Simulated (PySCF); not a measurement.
CH₄FSi: single-point calculation

The run: single-point calculation of CH₄FSi, multiplicity 2, SMILES [CH2][SiH2]F. Method and program: r2SCAN/6-311+G**, UKS (PySCF 2.14.0).

The geometry comes from this level: PBE0-D4/def2-TZVP.

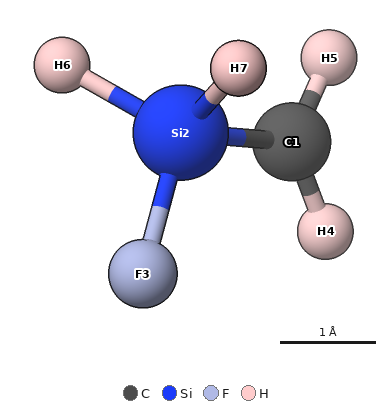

Figure 1. The structure (ball-and-stick view, seen at a tilt; atoms are numbered from 1 in the order of the input).

The input (calc.py):
```python
from pyscf import gto, dft

mol = gto.M(
    atom='''
C       -0.871900       0.281100      -0.615800
Si       0.588600      -0.157300       0.392500
F        0.652600      -1.749500       0.550500
H       -1.536000      -0.466000      -1.038500
H       -1.136000       1.310700      -0.837900
H        0.509900       0.430600       1.755300
H        1.854000       0.282500      -0.251700
''',
    basis='6-311+g**',
    spin=1,
    max_memory=1860,
    verbose=3,
)

calc0 = dft.UKS(mol, xc='r2scan')
calc0.conv_tol = 1e-10
calc0.grids.level = 5
calc0.kernel()
if not calc0.converged:
    calc0 = calc0.newton().run(calc0.mo_coeff, calc0.mo_occ)

energy = calc0.e_tot
print('Final energy', energy)
```

Launch command:
```bash
OMP_NUM_THREADS=1 python calc.py
```

The program's output:
```
WARN: HOMO -0.234308438920621 >= LUMO -0.234308438920607

converged SCF energy = -429.798930913079  <S^2> = 0.75582019  2S+1 = 2.0058117
Final energy -429.7989309130794
```

Summary:

- outcome: converged
- total energy: −429.798931 hartree
- basis functions: 98
- ⟨S²⟩: 0.756
- dipole moment: 1.84 D
- hardware: 1 thread of Arm Neoverse V2, 112 GiB of memory available, shared host
- wall time: 68 s
- peak memory: 0.57 GiB
